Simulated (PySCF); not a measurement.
# C$_{2}$H$_{5}$BF (charge +1): what the fields show

```xyz
9

C     0.0590   -1.6990    1.1623
C    -0.0706   -0.8522    0.0906
B     1.4598   -0.0999    0.0098
F     1.9781    0.3608    1.0928
H     0.1508   -1.3235    2.1859
H     0.1488   -2.7807    1.0221
H    -0.3025   -1.2643   -0.8932
H    -0.5034    0.1485    0.2986
H     1.8826    0.0095   -1.0984
```

Geometry: PBE0-D3(BJ)/pcseg-1.

The calculation used Gaussian-basis quantum chemistry of an isolated molecule with PySCF, energy and nuclear gradient, functional PBE0 (PySCF 2.14.0).

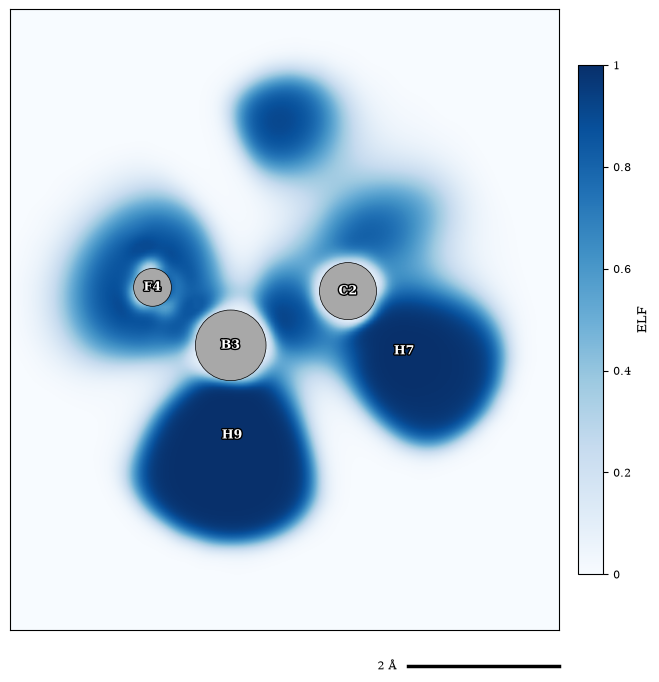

Figure 1. ELF on the plane of atoms C2, B3 and F4. Grey discs cover the atomic cores.

### Describe what can be read from this map.

Atoms in the plane: C, B, F and H. B–F (1.29 Å): the ELF peaks at about 0.85 between the atoms: a polar covalent bond. C–B (1.71 Å): the ELF peaks at about 0.90 between the atoms: a covalent bond. C–H (1.09 Å): the ELF climbs to about 1 towards the hydrogen, as it does in any bond to H (a covalent bond by its length). B–H (1.19 Å): the ELF climbs to about 1 towards the hydrogen: a covalent bond by its length. The ELF also peaks beside F4, away from the bonds: lone-pair regions.

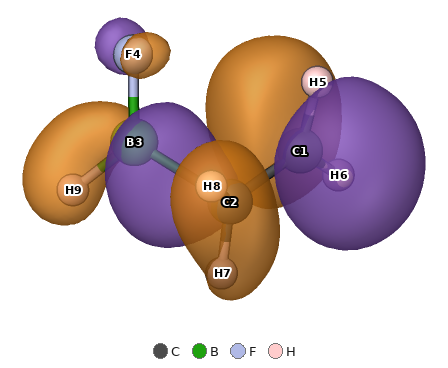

Figure 2. The LUMO at ±0.08 Å⁻³ᐟ² (orange and purple are the two phases), seen across its widest extent.

### What is the character of this orbital?

It lies mainly on C1 (about 50 %), C2 (about 15 %) and B3 (about 15 %). Its energy is −9.30 eV.

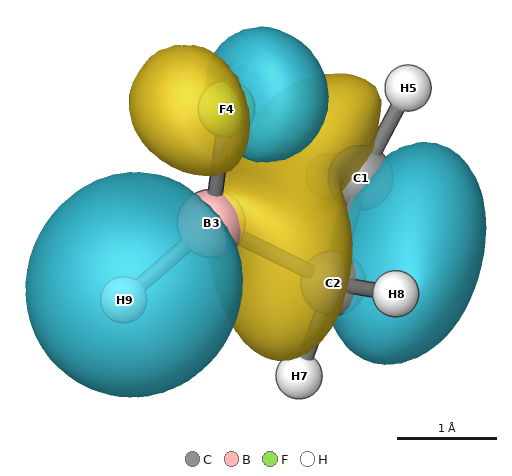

Figure 3. The HOMO at ±0.1 Å⁻³ᐟ² (yellow and cyan are the two phases), seen at an oblique angle.

### Where does this orbital lie, and at what energy?

By Hirshfeld shares it lies mainly on B3 (about 20 %), H9 (about 20 %), C2 (about 20 %), F4 (about 20 %) and C1 (about 15 %). Its energy is −15.64 eV.

Timing: the PySCF run behind this (9 atoms in its input) took 17 s (wall time) on 2 threads of Arm Neoverse V2. The host was shared, so the time is rough.
